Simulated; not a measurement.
# B₂O₃ glass: a cell of the computed structure

A B₂O₃ glass at 2.01 g/cm³. 130 atoms were melted at 3000 K with Guillot and Sator's pair potential (2007) with the boron terms of Wang and co-workers (2018) and cooled to 300 K at 20 K/ps. After that the atoms were relaxed with RPBE in the fixed cell. The frame is the periodic cell; solids at its faces reach over the edge.

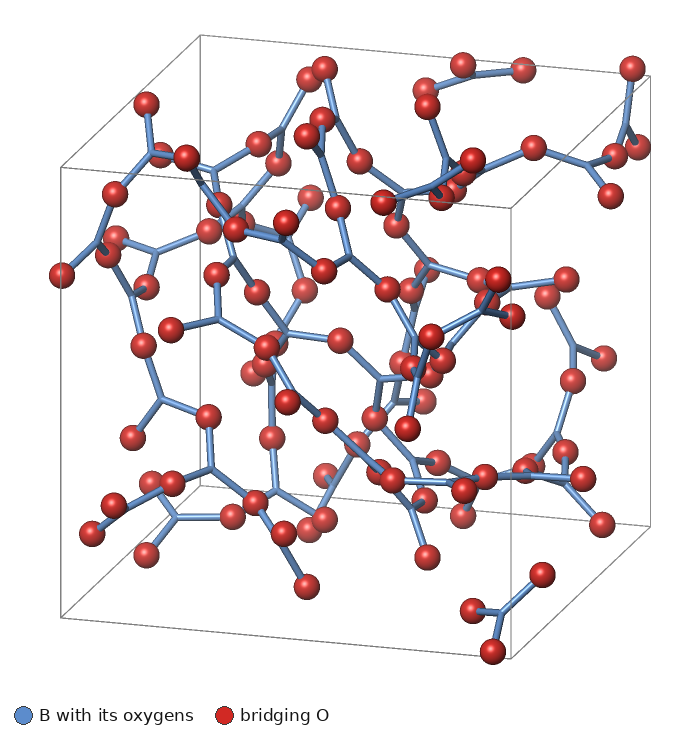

Sticks lead from each B atom to its oxygens. All 78 oxygens bridge: they belong to two or more such atoms. Neighbouring groups share one corner each, never an edge. Real B₂O₃ glass holds many flat rings of three boron atoms (boroxol rings); in this cell there are none.

Cost of the run (relaxation of atoms, RPBE, B2O3, 130 atoms, k-mesh 1×1×1, cutoff 420 eV): 5.8 min of wall time on 4 threads of Intel Xeon at 2.80GHz (Skylake/Cascade Lake), shared host.
